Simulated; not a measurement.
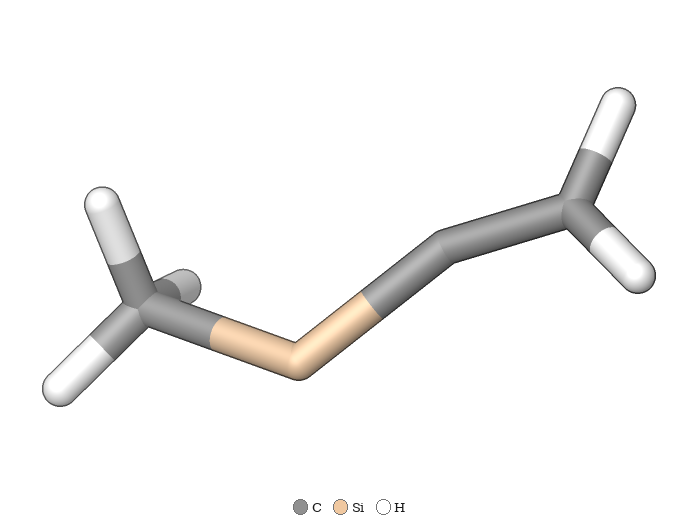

The species has charge +1 and is a spin singlet. The computed structure is the end point of a PBE0-D4/def2-TZVP optimisation. No frequency run is at hand to confirm it as a minimum. Level of theory: RKS PBE0-D4/def2-TZVPP.

Q: Estimate the dispersion correction.

A: −11.7 kJ/mol.

Q: Give the LUMO energy (Kohn–Sham orbital) at this level.

A: −8.49 eV.

Q: What is the HOMO energy (Kohn–Sham orbital)?

A: −12.61 eV.

The PBE0-D4/def2-TZVPP run behind this (9 atoms in its input) needed 2.7 s (wall time) on 2 threads of Arm Neoverse V2. The host was shared with other jobs. The program was a development build.
